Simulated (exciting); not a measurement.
# Energy of RbW along an even scaling of the cell

System: RbW (P-6m2, 2 atoms in the cell).
Method: Kohn-Sham DFT of a periodic cell, PBE, all-electron LAPW+lo, shipped species files, no spin polarisation (exciting sodium).

The 7 runs differ only in the geometry, by an even scaling of the cell at fixed fractional positions. The structure was made by swapping elements on the sites of another compound; it need not be a known phase.

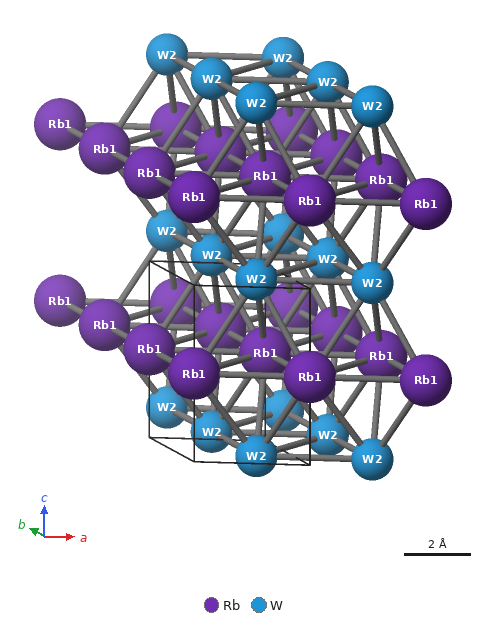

Figure 1. The structure of run 4 (ball-and-stick view of the cell of the calculation, repeated 2 × 3 × 2, seen slightly off an axis; atoms are numbered from 1 in the order of the input). An atom can appear more than once, as a periodic image.

**Input of run 4**
```
<input>
  <title>RbW</title>
  <structure speciespath="./" tshift="false">
    <crystal scale="1">
      <basevect>6.702145362511 0.000000000000 0.000000000000</basevect>
      <basevect>-3.351072671807 5.804228142702 0.000000000000</basevect>
      <basevect>0.000000000000 0.000000000000 10.382428658681</basevect>
    </crystal>
    <species speciesfile="Rb.xml" rmt="2.3">
      <atom coord="0.000000000000 0.000000000000 0.500000000000"/>
    </species>
    <species speciesfile="W.xml" rmt="2.3">
      <atom coord="0.666666670000 0.333333330000 0.000000000000"/>
    </species>
  </structure>
  <groundstate do="fromscratch" ngridk="9 9 5" rgkmax="9" gmaxvr="14" lmaxapw="10" lmaxmat="10" lmaxvr="8" xctype="GGA_PBE" stype="Fermi Dirac" swidth="0.00183747" nempty="14" ValenceRelativity="iora*" epsengy="1e-05" epspot="1e-05" maxscl="60" tforce="true" outputlevel="normal"/>
</input>
```

Command:
```bash
OMP_NUM_THREADS=1 exciting_smp
```

Run 3 has the same physical settings and fractional positions; its lattice vectors (Å) are:
```
   3.522819    0.000000    0.000000
  -1.761410    3.050851    0.000000
   0.000000    0.000000    5.457270
```

**Results, with one run withheld**

| run | volume per atom (Å³) | free energy per atom, from the lowest run given (meV) |
| --- | --- | --- |
| 1 | 28.129 | 0.00 |
| 2 | 28.728 | 20.88 |
| 3 | 29.326 | ? |
| 4 | 29.925 | 66.88 |
| 5 | 30.523 | 92.00 |
| 6 | 31.122 | 117.95 |
| 7 | 31.720 | 145.78 |

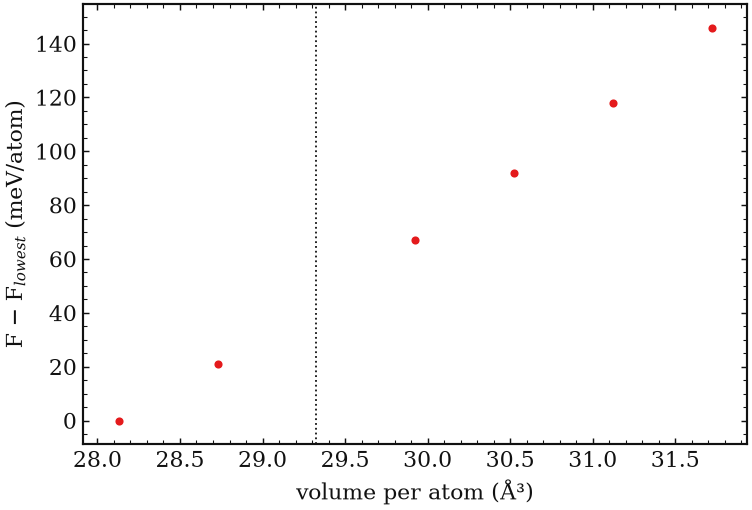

Figure 2. Free energy per atom of the runs given; the dotted line marks run 3.

Fit the runs given and predict run 3.

A cubic polynomial in V^(−2/3) (the Birch–Murnaghan form), fitted to the 6 runs given, misses them by at most 0.20 meV per atom. With x = V^(−2/3) − 0.10362 Å⁻², it reads F = 69.126 − 17722 x + 5.6511e+05 x² − 9.6062e+06 x³ (meV per atom). At run 3 it gives 43.21 meV per atom, and the run itself gives 43.17. The fit has no minimum inside this range.

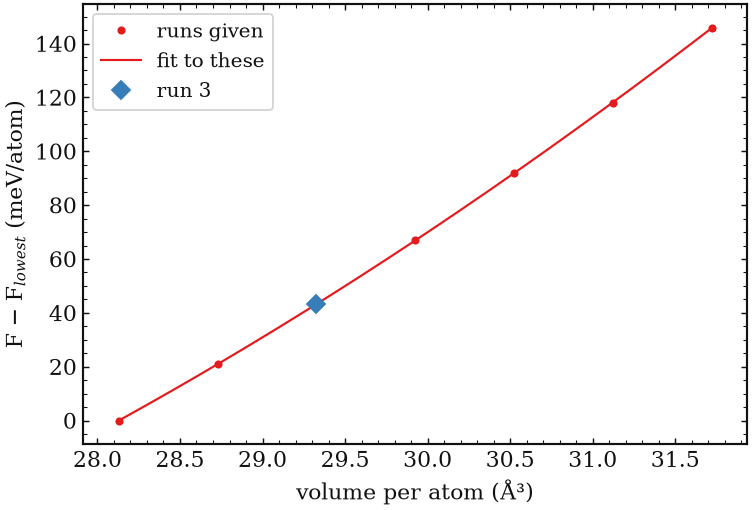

Figure 3. The fit and the withheld run.

**Some lines of the output (run 3)**
```
[...]
 DOS at Fermi energy (states/Ha/cell)       :       104.72569596
 Absolute change in total energy   (target) :  0.430191E-04  ( 0.100000E-04)
 Total energy                               :    -19147.40989802
 Fermi energy                               :         0.24535083
 DOS at Fermi energy (states/Ha/cell)       :       104.72569923
 Absolute change in total energy   (target) :  0.125957E-04  ( 0.100000E-04)
 Total energy                               :    -19147.40989168
 DOS at Fermi energy (states/Ha/cell)       :       104.72569608
 Absolute change in total energy   (target) :  0.633378E-05  ( 0.100000E-04)
 Total energy                               :    -19147.40988716
 DOS at Fermi energy (states/Ha/cell)       :       104.72569337
 Absolute change in total energy   (target) :  0.452159E-05  ( 0.100000E-04)
 Total energy                               :    -19147.40989179
 DOS at Fermi energy (states/Ha/cell)       :       104.72569623
```

Notes: Spin–orbit coupling is left out, which matters for W.

Wall times with 2 atoms in the input: PBE equation of state (6 runs), 5 to 12 min each; PBE single point, 5.2 min. They ran on one thread of Arm Neoverse V1. The times give a sense of scale, and aren't a controlled comparison. The hosts were shared with other jobs, which can slow a run.
